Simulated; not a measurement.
# Bands of arsenene bilayer along high-symmetry lines in an electric field

Arsenene bilayer; a = 3.569 Å in the plane. A PBE calculation by the program (a plane-wave cutoff of 420 eV and 18 × 18 × 1 k-points). The field stands at right angles to the layer. Each panel has its zero at its own valence-band top.

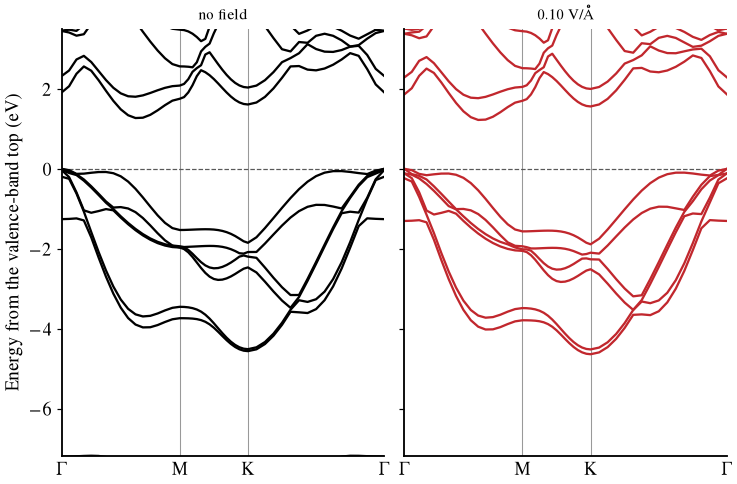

| field | gap on the path (eV) | smallest vertical gap (eV) | valence top | conduction bottom |
| --- | --- | --- | --- | --- |
| no field | 1.27 | 1.66 | Γ | between M and Γ (about 38 % of the way from M) |
| 0.10 V/Å | 1.22 | 1.65 | Γ | between M and Γ (about 38 % of the way from M) |

The gap on this path is largest with no field, 1.27 eV, and smallest with 0.10 V/Å, 1.22 eV. Gaps from PBE tend to fall short of measured ones, often by a third or more. Spin–orbit coupling isn't included.

Wall times of the underlying runs (PBE-D3(BJ), As, 4 atoms, k-mesh 18×18×1, cutoff 420 eV), all on 4 threads of Arm Neoverse V1, shared host:

| run | wall time |
| --- | --- |
| SCF, bands and DOS | 31 s |
| SCF and bands | 19 s |
